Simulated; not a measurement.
# Run report: C, single-point calculation

C (C2/m, 2 atoms in the cell), computed with DFT, PBE, plane waves, PAW, no spin polarisation.

The structure was built on a prototype by a generator; it need not be a known phase. Some settings of this run were made unusual or wrong on purpose. Figures and captions count atoms from 1; the log counts them from 0 in places.

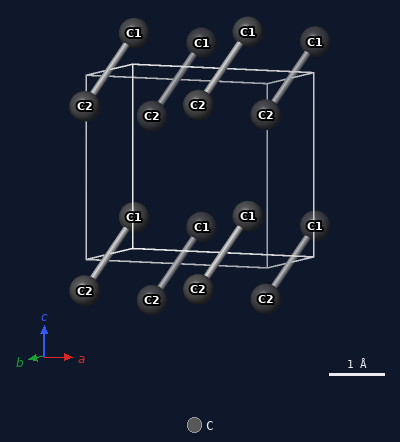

The structure (ball-and-stick view of the cell 2 times as large as that of the calculation, set on its symmetry axes, seen at an oblique angle; atoms are numbered from 1 in the order of the input). Near neighbours in the crystal (not all of them lie inside the picture): C has 1 C at 1.71 Å.

Input
```yaml
crystal:
  lattice:
    - [2.1003865828, 0.0, 0.0]
    - [-1.0501932914, 1.8189881384, 0.0]
    - [0.0, 0.0, 3.4026262641]
  atoms:
    - { symbol: C, position: [0.2733333333, 0.6366666667, 0.205] }
    - { symbol: C, position: [0.7266666667, 0.3633333333, 0.795] }
kpoints:
  mp_grid: { grid: [16, 15, 10] }
scf:
  occupations: { method: fermi_dirac, width: 0.05 }
  max_iter: 60
hamiltonian:
  xc: pbe
  pseudopotentials: { kind: paw }
output:
  forces: true
  stress: true
  eigenvalues: true
  efg: { contact_densities: true }
  populations: true
```

Launched with:
```bash
dft run input.yaml --threads 1 --pin off --max-ram 2048MiB --backend cpu --events-out ev --progress --plain --runs-dir out
```

The program's output
```
Warning: crystal.symmetry: narrowed to the stabiliser of the k-point mesh — unitary ops 4 → 2; excluded 2 operations that carry a point of the 16×15×10 mesh (shift [0, 0, 0]) off the mesh (the run samples exactly the mesh kpoints.mp_grid names, as under crystal.symmetry.detect: false, and its converged state has the mesh's symmetry, not the crystal's; ε∞, the Born charges and the force constants of a linear response (`dielectric:` by the response, `phonons.method: dfpt`) are averaged over those of the crystal's operations that the state keeps within a tolerance, where `mesh_tensors`, `unaveraged_element` or `gamma_mean_max_change_ev_ang2` stands beside them; a row that `dielectric.field_direction` solves alone is averaged likewise, with nothing beside; a Γ-centred mesh of equal divisions is mapped onto itself by every operation and keeps the whole group, as does a half-shifted one under kpoints.further_shifts: images)
Engine: dft, x86_64-unknown-linux-gnu
Pseudopotentials: kind: paw
Pseudopotential: C, paw, valence charge 4, recommended cutoff 420 eV (normal), C.paw
Functional definition: PBE
  parameter kappa = 0.804
  parameter beta = 0.06672455060314922
  exchange = pbe_x(kappa = kappa, mu = beta*pi^2/3)
  correlation = pbe_c(beta = beta)
Crystal: 2 atoms, lattice volume = 13.000 Å³
Basis set: ecut = 420 eV, 251 PW (Γ), exchange–correlation on 30×30×48 points (8 copies of the dense FFT grid, shifted against one another)
Bands: 8, of which v1, the nominal top of the filled ones, is band 4 counted from 1 (3 counted from 0)
Symmetry: 2 space group operations
k-points: 1202 of 2400
Non-local potential: C, projectors of the file, l = 0: 2, l = 1: 2, l = 2: 1
PAW form: soft (Blöchl's): semilocal exchange-correlation on the pseudo side does not see the compensation charge
PAW one-centre angular grid: C, 110 points (default); XC on 64 Gauss nodes
Initial density: superposition of atomic densities (neutral atoms: chi_scale 0, normalization atom), corrected by the library's trained network
Initial wavefunctions: pseudopotential atomic-orbital guess
Functional: x = pbe(κ = 0.804, μ = 0.2195149727645171), c = pbe(β = 0.06672455060314922)
SCF iter   1: F=—  HF=-493.310532 eV  |F-HF|=—  |Δ(HF+E_count)|=         —  Δρ=7.83e-3  dr2=4.37e-3  ethr=1.77e-3  ⟨swp⟩=4.6  Hψ=61181  notcnv=0
preconditioner: auto → none  [metal: Δε(μ)=0.003 eV  Ē_g=12.937 eV  σ=0.050 eV  W_gap=0.02  n_scr=2 (ndim 8)  ℏωp=29.1 eV  f_vac=0.000  D(μ)=0.76/eV (n_scr^D=2)  sad-step TF]
SCF iter   2: F=—  HF=-493.310124 eV  |F-HF|=—  |Δ(HF+E_count)|=   4.08e-4  Δρ=4.31e-3  dr2=1.30e-3  ethr=5.46e-5  ⟨swp⟩=1.0  Hψ=19232  notcnv=0
SCF iter   3: F=—  HF=-493.310039 eV  |F-HF|=—  |Δ(HF+E_count)|=   8.49e-5  Δρ=3.05e-4  dr2=6.20e-6  ethr=1.63e-5  ⟨swp⟩=2.3  Hψ=14170  notcnv=0
SCF iter   4: F=—  HF=-493.310053 eV  |F-HF|=—  |Δ(HF+E_count)|=   1.43e-5  Δρ=9.41e-5  dr2=1.92e-6  ethr=7.75e-8  ⟨swp⟩=2.1  Hψ=13253  notcnv=0
iter 5 did not close the SCF: its close was put off for the readings that it lacked (scf_convergence_deferred on its scf_iter line)
SCF iter   5: F=-493.310052 eV  HF=-493.310052 eV  |F-HF|=9.08e-9  |Δ(HF+E_count)|=   5.98e-7  Δρ=1.87e-5  dr2=2.51e-8  ethr=2.40e-8  ⟨swp⟩=2.4  Hψ=13116  notcnv=0
SCF iter   6: F=-493.310052 eV  HF=-493.310052 eV  |F-HF|=3.51e-9  |Δ(HF+E_count)|=   2.58e-9  Δρ=5.56e-6  dr2=4.91e-9  ethr=3.13e-10  ⟨swp⟩=2.1  Hψ=31433  notcnv=0
SCF 1 converged in 6 iterations: F = -493.310052 eV  dr2 = 4.91e-9
  greatest PAW one-centre occupation: 0.728 electrons in one spin orbital (limit 2), on the C atom at site 1 (counted from 0), in its partial waves of l = 0
```

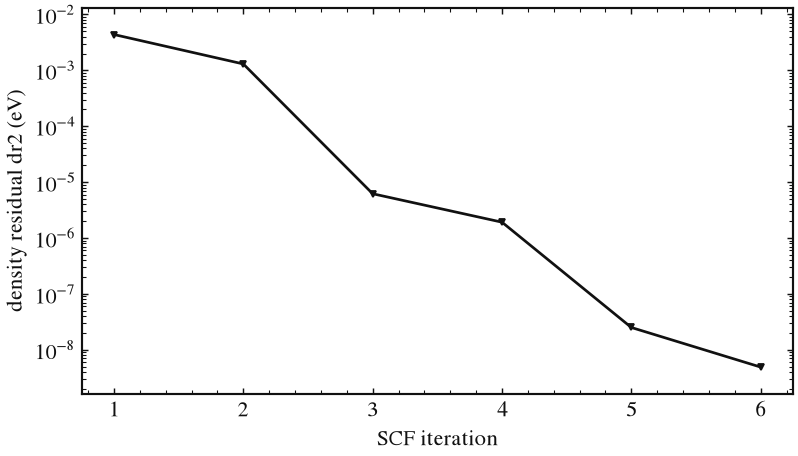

Convergence of the self-consistent field: density residual dr2 against the SCF iteration. The residual falls at every step.

```
SCF converged after 6 iterations
Free energy (F): -493.310052 eV
Harris-Foulkes:  -493.310052 eV  (|F-HF|=3.51e-9)
Internal energy: -493.303863 eV  (E = F + TS)
E sigma→0 (E₀):  -493.306958 eV
Entropy (-TS):   -0.006190 eV (-3.095 meV/atom)
Fermi energy:    11.890046 eV
--- Per-component energies (eV) ---
  E_band       = 33.391665
  E_kinetic    = 163.411421
  E_local      = -93.783679  (includes V_loc(G=0)·N_el)
  E_nonlocal   = 56.672350
  E_hartree    = 16.388698
  E_xc         = -94.181050
  E_vxc        = -116.635056  (∫ρ·V_xc dr)
  E_paw        = -195.094758  (= ΣΔE_a)
  E_vpaw       = -9.050365  (= ΣTr[D̂ρ^β])
  E_aug_tail   = 0.000005  (compensation charges beyond the density's cutoff)
  E_ewald      = -346.716851
  E_smearing   = -0.006190  (= −TS)
  E_closure    = 0.000000  (closes the sum)
  Σ components = -493.310052   (vs F -493.310052, Δ=0.00e0)
--- Forces (eV/Å), atoms counted from 1 ---
  atom   1  C     -1.48430740    -0.87354501    -1.49744659
  atom   2  C      1.48430740     0.87354501     1.49744659
  max |Σ_I F_I| component: 0.00e0 eV/Å
--- Stress (GPa, compression-positive) ---
       22.588471      -3.027885      -6.466337
       -3.027885      24.307734      -3.334482
       -6.466335      -3.334481       3.568592
  P = ⅓ Tr σ = 16.8216 GPa (168.216 kbar)
--- PAW observables at the nuclei: V_zz in 10²¹ V/m², potentials from the cell's mean, atoms counted from 1 ---
  atom   1  C  V_zz =    -2.100589   η = 0.4064   by run symmetry: allowed
            electrostatic potential = -416.412229 V   contact ρ = 876.387022 e/Å³
  atom   2  C  V_zz =    -2.100589   η = 0.4064   by run symmetry: allowed
            electrostatic potential = -416.412229 V   contact ρ = 876.387022 e/Å³
--- Band table (eV; the first three rows and the last of 1202) ---
  k-point 0: bands = ["-8.9590", "2.7599", "3.1245", "17.8706", "19.3821", "20.1455", "21.4397", "23.5497"]
  k-point 1: bands = ["-8.8837", "1.0901", "4.9707", "17.9039", "19.3946", "20.1424", "21.3586", "23.2526"]
  k-point 2: bands = ["-8.6698", "-0.5219", "7.1021", "17.9982", "19.4345", "20.1366", "21.0708", "22.4654"]
  k-point 1201: bands = ["-0.4556", "1.2910", "8.7845", "9.4083", "12.3641", "13.7801", "17.0375", "19.0468"]
--- Löwdin populations: 2 sites ---
  site symbol       q [e]
     0      C      3.9722
     1      C      3.9722
  spilling = 0.006947 (of n_electrons = 8.000000)
```

File populations.tsv
```
# site	symbol	l	j	q
# orbitals = lowdin
# n_electrons = 8.000000
# spilling = 0.006947
0	C	0_2S	-	1.495450
0	C	1_2P	-	2.476762
1	C	0_2S	-	1.495450
1	C	1_2P	-	2.476762
```

What the run reported

| quantity | value |
| --- | --- |
| outcome | converged |
| space group (tolerance 0.01 Å) | C2/m (12) |
| electrons treated | 8 |
| free energy | −493.3101 eV |
| Fermi energy | 11.890 eV |
| pressure | 16.82 GPa |
| largest force (length of the vector) | 2.282 eV/Å |
| hardware | 1 thread of AMD EPYC (Zen 5), 16 GiB of memory available, shared host |
| wall time | 3.5 s |
| peak memory | 0.49 GiB |

Diagnosis

This input holds a deliberate fault: a mesh that breaks the symmetry (`kpoints.mp_grid.grid`). The mesh lacks the symmetry of the lattice, so spurious forces and shear stress can appear. The run converged all the same; its numbers are those of the faulty input and shouldn't be used. Warnings of the run: the k-point mesh lowers the symmetry that the run can use.
